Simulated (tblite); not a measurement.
**Frequency calculation, with input and output: C$_{4}$H$_{11}$F$_{3}$OSi$_{2}$**

System: C$_{4}$H$_{11}$F$_{3}$OSi$_{2}$.
Method: GFN2-xTB harmonic vibrations, gas phase (tblite 0.8.0).

It belongs to a series of runs on one base structure; here: constitutional isomer.

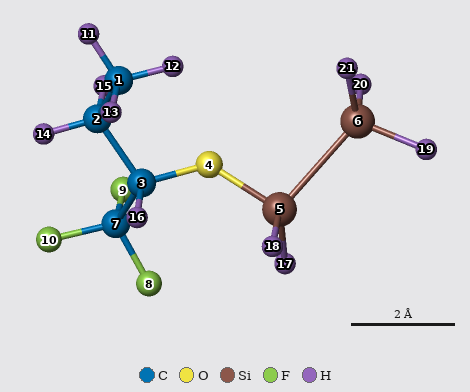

The structure (ball-and-stick view, seen at a tilt; atoms are numbered from 1 in the order of the input). Bond lengths as drawn: C–C 1.52 to 1.53 Å, C–F 1.34 Å, C–H 1.09 to 1.10 Å, C–O 1.38 Å, H–Si 1.47 Å, O–Si 1.64 Å and Si–Si 2.30 Å.

## Input
```
{"job": {"kind": "ir", "xc": "GFN2-xTB", "basis": "xTB"}, "charge": 0, "multiplicity": 1}
C     -1.958959     1.258362     0.623313
C     -1.891329     0.295311    -0.554542
C     -0.775539    -0.733735    -0.351806
O      0.452447    -0.102846    -0.327469
Si     1.876122    -0.602342     0.311702
Si     2.993401     1.403134     0.282398
C     -0.794163    -1.754605    -1.489727
F      0.087776    -2.745470    -1.294450
F     -0.505393    -1.209159    -2.674659
F     -1.994440    -2.344457    -1.616564
H     -2.726036     2.007231     0.448114
H     -1.003187     1.760164     0.749800
H     -2.196254     0.723493     1.540117
H     -2.841289    -0.228430    -0.672491
H     -1.679119     0.847157    -1.472300
H     -0.940109    -1.305084     0.574863
H      2.439937    -1.711813    -0.464355
H      1.574636    -1.186543     1.630930
H      4.314378     1.213064     0.889312
H      3.220809     1.965592    -1.052570
H      2.337389     2.467919     1.054658
```

The first line tells a small driver script what to run in tblite; the rest is the geometry in Å.

Hardware: 1 CPU thread, shared host.

Launched with:
```bash
OMP_NUM_THREADS=1 python <driver script> task.json out
```

## The program's output
```
mode    cm-1     km/mol
  1     -14.8      0.46
  2      31.2      0.51
  3      52.7      0.06
  4      59.8      0.99
  5      80.1      1.64
  6      90.8      0.28
  7     139.4      1.04
  8     182.0      1.71
  9     213.5      0.63
 10     231.0      1.79
 11     271.7      0.54
 12     333.2      7.77
 13     380.6     45.01
 14     395.2     38.72
 15     420.2      5.39
 16     463.3     56.04
 17     484.0      2.08
 18     495.0      2.32
 19     500.3      9.80
 20     521.4      0.43
 21     618.5     41.04
 22     632.2     56.36
 23     733.6    717.88
 24     751.4    144.10
 25     794.4    268.70
 26     799.6    151.50
 27     818.4    108.35
 28     838.5     25.53
 29     857.5     76.13
 30     859.8     35.23
 31     952.9     19.39
 32    1052.0    161.06
 33    1055.5     44.21
 34    1077.2    334.79
 35    1109.1     91.38
 36    1141.1     13.85
 37    1162.5    182.16
 38    1199.2    124.08
 39    1248.4      4.14
 40    1271.5     24.90
 41    1309.6     15.00
 42    1346.8      0.81
 43    1409.7      4.32
 44    1463.6      2.70
 45    1492.5      4.16
 46    1497.5      4.72
 47    2144.8    265.92
 48    2198.7    162.06
 49    2223.4    370.31
 50    2234.0    307.80
 51    2238.4    314.95
 52    2873.4     42.65
 53    2990.8     20.14
 54    2996.5     11.30
 55    3038.1     32.56
 56    3050.0     26.15
 57    3053.4     21.66
```

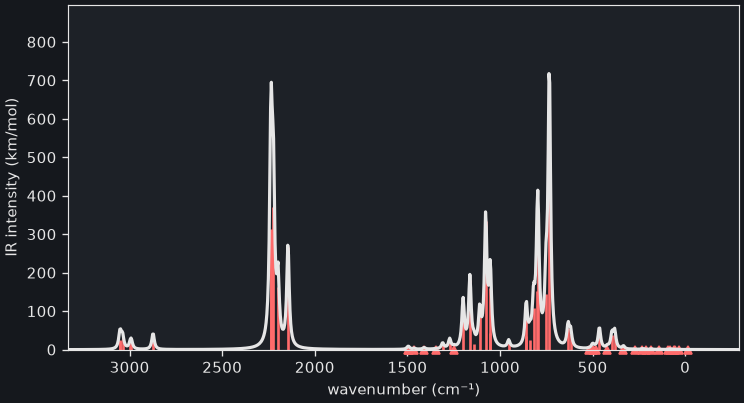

Harmonic infrared spectrum, unscaled: sticks (degenerate modes added up, dark ones marked on the axis) with a Lorentzian envelope of 16 cm⁻¹ full width, scaled to the tallest stick; imaginary modes are drawn at negative wavenumbers. 57 modes from 15i to 3053 cm⁻¹, 1 imaginary beyond 8i (15i cm⁻¹): not a clean minimum; so soft a mode can be a shallow saddle, an incomplete relaxation or noise of the force constants. The strongest line is at 734 cm⁻¹ (718 km/mol).

## Summary

| quantity | value |
| --- | --- |
| outcome | converged |
| total energy | −978.5806 eV |
| zero-point energy | 88.4620 kcal/mol |
| wall time | 0.9 s |
| peak memory | 0.18 GiB |

Hardware: one thread of Arm Neoverse V2. The machine was shared with other jobs.
